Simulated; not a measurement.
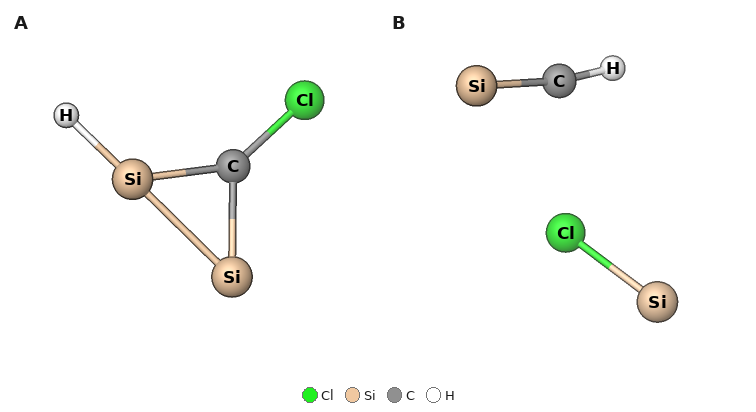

2 stationary structures of one formula. Geometries: PBE0-D4/def2-TZVP. Electronic energies: RHF-CCSD(T) (frozen core)/def2-TZVPP, without zero-point energy. No frequency run is at hand to confirm each as a minimum.

**Which is lowest in energy, and by how much?**

A is lowest (Cs); B lies 56.1 kcal/mol above it (C1).

Give E(B) − E(A) in kcal/mol at these levels too: ωB97M-V/def2-TZVPP; B3LYP-D4/def2-TZVPP; RHF-CCSD(T) (frozen core)/def2-TZVPP; PBE0-D4/def2-TZVPP; PBE-D4/def2-TZVPP; r2SCAN-D4/def2-TZVPP; PBE0-D4/def2-TZVP.

```csv
level,E(B) − E(A) (kcal/mol)
ωB97M-V/def2-TZVPP,+68.0
B3LYP-D4/def2-TZVPP,+56.0
RHF-CCSD(T) (frozen core)/def2-TZVPP,+56.1
PBE0-D4/def2-TZVPP,+66.7
PBE-D4/def2-TZVPP,+56.6
r2SCAN-D4/def2-TZVPP,+60.8
PBE0-D4/def2-TZVP,+66.8
```

Run times: 14 timed runs behind this (inputs of 5 atoms) took 1.8 s to 1.8 min of wall time each (median 7.5 s), on 2 threads of Arm Neoverse V1. The hosts were shared with other jobs. The program was a development build.
